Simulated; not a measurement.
# Bands of PtS₂ along high-symmetry lines

Two layers of PtS₂; a = 3.542 Å in the plane. The plot shows bands computed with PBE (a plane-wave cutoff of 420 eV and 6 × 6 × 1 k-points). Dots are the computed points. Zero is the top of the valence band.

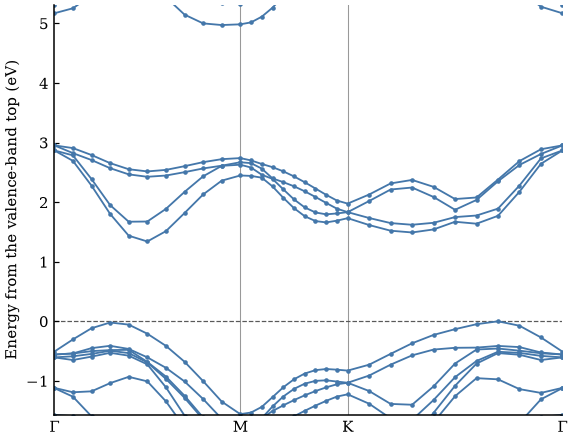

**Where on the path is the highest filled state?** Between Γ and K (about 30 % of the way from Γ).

**Where does the lowest empty state lie?** Between M and Γ (about 50 % of the way from M).

**Is the gap on this path direct, and how large is it?** Indirect, 1.34 eV; the smallest vertical gap is 1.49 eV.

Gaps from PBE tend to fall short of measured ones, often by a third or more. Spin–orbit coupling is left out.

Run time: 5.6 s on 4 threads of Arm Neoverse V2, shared host (SCF and bands, PBE, PtS2, 6 atoms, k-mesh 6×6×1, cutoff 420 eV).
